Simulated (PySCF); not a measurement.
```xyz
8
charge 0, multiplicity 1
Si   -1.1817    0.1590   -0.0554
Si    1.1488   -0.0968    0.0054
H    -1.7797   -0.7744   -1.0592
H    -1.5283    1.5628   -0.4377
H    -1.7733   -0.1332    1.2865
H     1.5116   -1.4980    0.3803
H     1.7420    0.8388    1.0101
H     1.7312    0.2073   -1.3381
```

Computed geometry: PBE0-D3(BJ)/def2-SVP optimisation. No frequency run is at hand to confirm it as a minimum.

Describe the molecule in this file.

It has 8 atoms: 2 silicon and 6 hydrogen (Si₂H₆). As SMILES it reads `[SiH3][SiH3]`. It has no ring. Among its groups: Si–H bond. This geometry has D3d symmetry. Coordination: 2 Si tetrahedral.

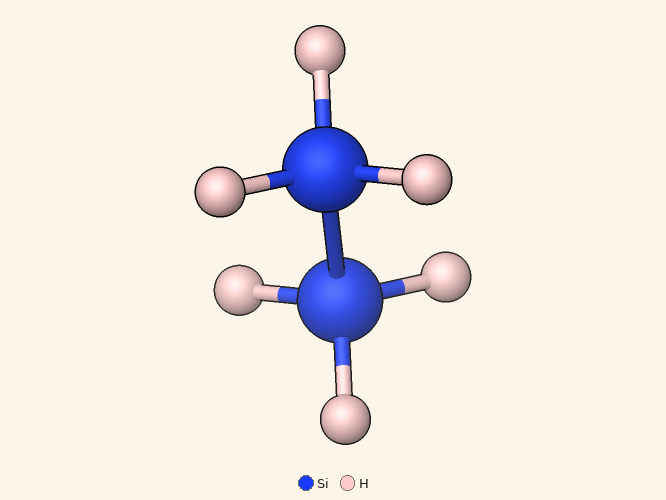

The calculation behind this (8 atoms in its input) took 6.4 s of wall time on one thread of Arm Neoverse N1, with a peak memory of 0.3 GiB. The host was shared with other jobs.
